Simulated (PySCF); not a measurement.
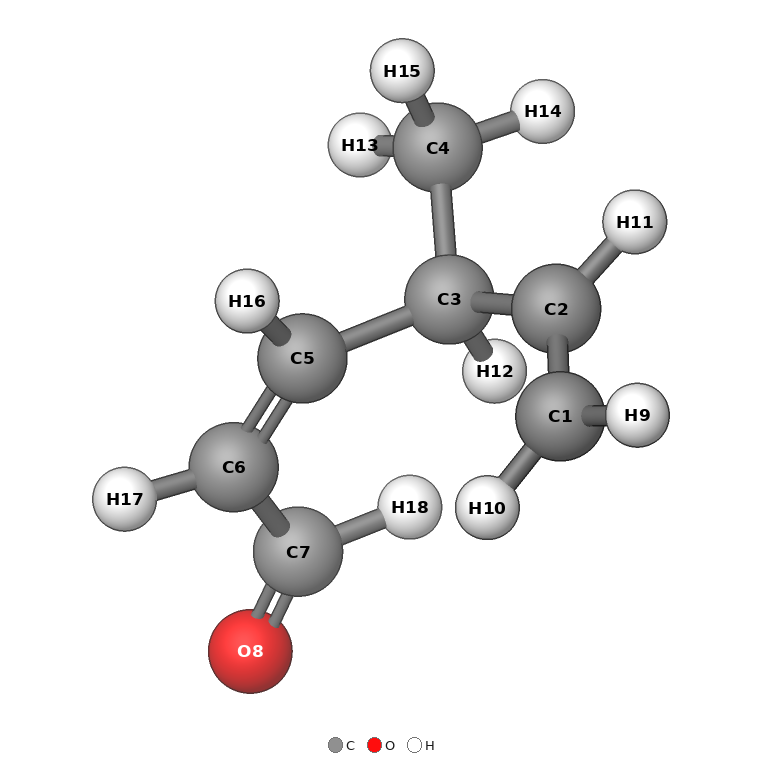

Charge +1, doublet. Computed geometry: GFN2-xTB optimisation. No frequency run is at hand to confirm it as a minimum. Method: UKS B3LYP, pcH-1 on C H O, non-relativistic (PySCF 2.14.0). Fermi-contact and spin-dipolar terms alone, no spin-orbit part.

Which nucleus has the largest dipolar (anisotropic) hyperfine coupling?

17O at O8: principal values −125.4, 56.5, 68.9 MHz.

List the isotropic and dipolar parts for the nuclei with the largest dipolar parts, one of each equivalent set.

```json
{"atom": "O8", "isotope": "17O", "a_iso (MHz)": "−25.7", "dipolar part (MHz)": "−125.4, 56.5, 68.9"}
{"atom": "C1", "isotope": "13C", "a_iso (MHz)": "15.3", "dipolar part (MHz)": "−21.4, −20.8, 42.2"}
{"atom": "C6", "isotope": "13C", "a_iso (MHz)": "32.1", "dipolar part (MHz)": "−10.6, −8.6, 19.2"}
{"atom": "C2", "isotope": "13C", "a_iso (MHz)": "−3.3", "dipolar part (MHz)": "−9.4, −7.1, 16.6"}
{"atom": "C3", "isotope": "13C", "a_iso (MHz)": "−1.8", "dipolar part (MHz)": "−8.1, −7.6, 15.7"}
{"atom": "C7", "isotope": "13C", "a_iso (MHz)": "−43.6", "dipolar part (MHz)": "−13.1, 2.8, 10.3"}
{"atom": "H18", "isotope": "1H", "a_iso (MHz)": "251.7", "dipolar part (MHz)": "−7.8, −5.2, 13.0"}
{"atom": "H9", "isotope": "1H", "a_iso (MHz)": "−15.2", "dipolar part (MHz)": "−10.3, −2.1, 12.3"}
```

The PySCF run behind this (18 atoms in its input) needed 1.8 min of wall time on one thread of Arm Neoverse V2, with a peak memory of 0.97 GiB. The host was shared with other jobs.
